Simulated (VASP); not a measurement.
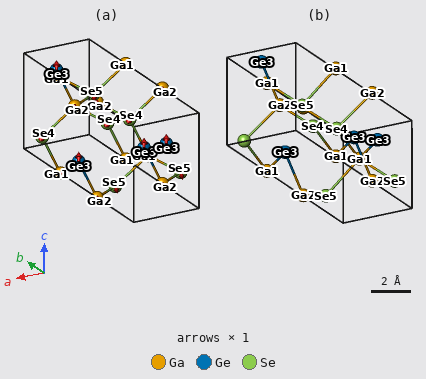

The structure of solid Ga2GeSe2 (a generated structure, set up in Imm2) before (left) and after (right) a relaxation, at one scale. The red arrows give the displacements (the part carried along by the change of the cell is left out), at their true length.

A ball-and-stick model of the conventional cell (2 times the calculation's cell), seen from a free direction. Lengths and directions refer to the drawn axes.

The run lets cell and atoms move.

All numbers below come from VASP, Kohn-Sham DFT of a periodic cell, PBE, VASP PAW PBE potentials, recommended.

The input:
```
SYSTEM = Ga2GeSe2
  PREC = Normal
  ENCUT = 520
  EDIFF = 1E-4
  ISMEAR = 0
  SIGMA = 0.15
  LREAL = .FALSE.
  LASPH = .TRUE.
  NELM = 60
  ALGO = Fast
  ISIF = 3
  LWAVE = .FALSE.
  LCHARG = .FALSE.
  GGA = PE
  IBRION = 2
  NSW = 24
  EDIFFG = -0.08
```

Launched with:
```bash
cat potpaw_PBE.64/Ga_d/POTCAR potpaw_PBE.64/Ge_d/POTCAR potpaw_PBE.64/Se/POTCAR > POTCAR
mpirun -np 1 vasp_std > vasp.out
```

Describe what moved and what it gained.

The relaxation stopped without meeting its thresholds, so the last structure isn't shown to be converged. Ge3 moves most relative to the cell: 0.56 Å along +c. By element the largest moves are Ge 0.56 Å, Se 0.41 Å, Ga 0.13 Å. The volume changes by +2.5 %, with a 3.850 → 4.062 Å (+5.5 %), b 11.500 → 12.150 Å (+5.7 %), c 5.300 → 4.873 Å (−8.1 %). Near-neighbour distances that change, for instance: Ga1–Se5 2.337 → 2.595 Å, Ga1–Ge3 2.330 → 2.567 Å, Ga1–Se4 2.329 → 2.512 Å. Among the angles between lasting bonds that change: Ga1–Ge3–Ga2 110.7° → 95.8°, Ga1–Se5–Ga2 108.8° → 99.5°, Ge3–Ga1–Se4 110.7° → 118.8°. The space group stays Imm2 (No. 44). Over 23 geometry steps the energy falls by 281 meV per atom. Largest force component: 1.6 eV/Å at the start, 0.18 eV/Å at the end. The pressure goes from 12.47 to 1.18 GPa.

Run time: the PBE cell relaxation behind this (5 atoms in its input) lasted 35 min of wall time on one MPI rank of Intel Xeon Platinum 8375C (Ice Lake). The host was shared with other jobs.
